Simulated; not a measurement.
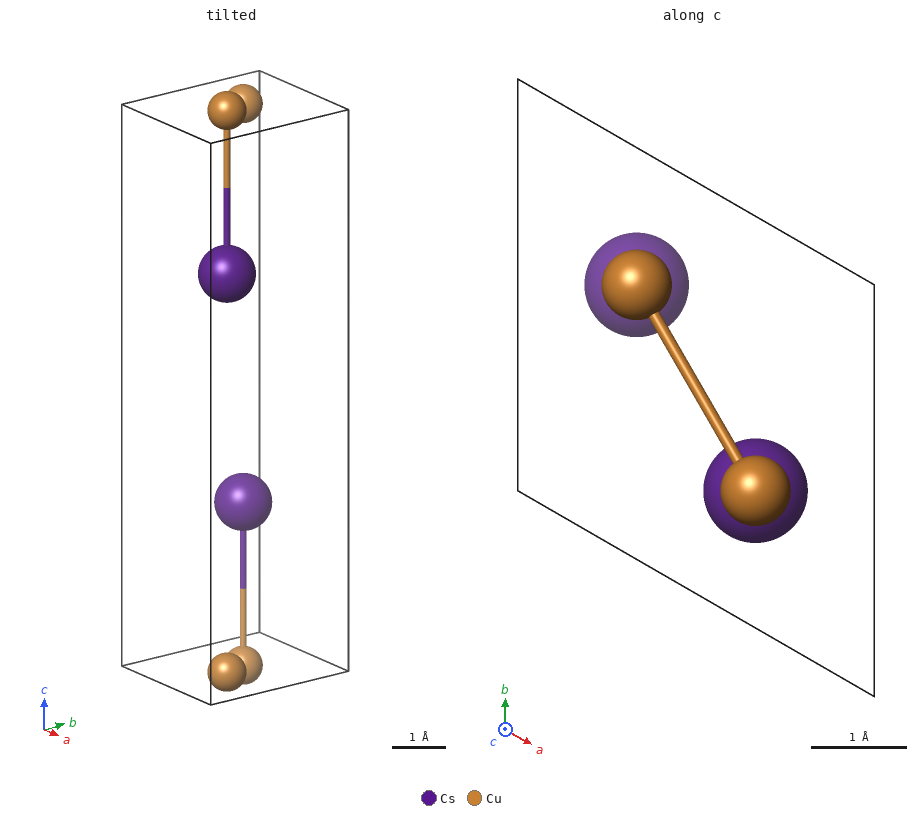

Ball-and-stick representation of a periodic structure, projected slightly off an axis and along the c axis. Thin lines show the conventional unit cell, with boundary atoms drawn in all their periodic places. Cell: a = 4.33 Å, b = 4.33 Å, c = 10.84 Å, α = 90.00°, β = 90.00°, γ = 120.00°.

The initial geometry was a structure type filled with these elements by a generator (whether the compound takes this form wasn't checked). Earlier steps of the study may have refined or changed the cell and positions. The program was used for an electronic-structure calculation on it.

Q: What can be read from this drawing?

A: Chemical formula CsCu. Space group P-3m1 (No. 164), lattice primitive hexagonal. The cell comprises 2 formula units: 2 Cs, 2 Cu. The neighbours of Cs is one Cu at about 3.2 Å. The Cu atoms are each bonded to three Cu and one Cs (about 2.5 Å to Cu, 3.2 Å to Cs). The bonds build CsCu layers parallel to (001).

Results below were computed with DFT PBE, scalar-relativistic, plane waves, PAW; the settings were a kinetic-energy cutoff of 420 eV, 12×12×4 k-mesh, Gaussian smearing of 0.1 eV, no spin polarisation.

Q: What does the calculation say: metal or gapped?

A: A metal: bands cross the Fermi level.

Q: What does a Bader analysis give?

A: Cs +0.35 e; Cu -0.35 e.

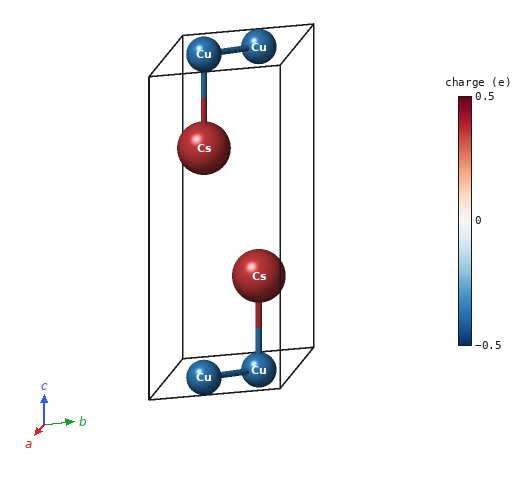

The atoms coloured by those charges. The run's cell of 4 atoms is drawn.

Q: Do the forces and the stress vanish for this geometry?

A: Yes. All forces vanish to within 0.01 eV/Å. The pressure is 0.0 GPa, close to zero.

The PBE single point behind this (4 atoms in its input) took 2 min on one thread of Arm Neoverse V1, with a peak memory of 0.78 GiB. The command was `dft run input.yaml --threads 1 --pin off --max-ram 2560MiB --backend cpu --events-out ev --progress --plain --runs-dir out`. The host was shared, and the program was a development build.
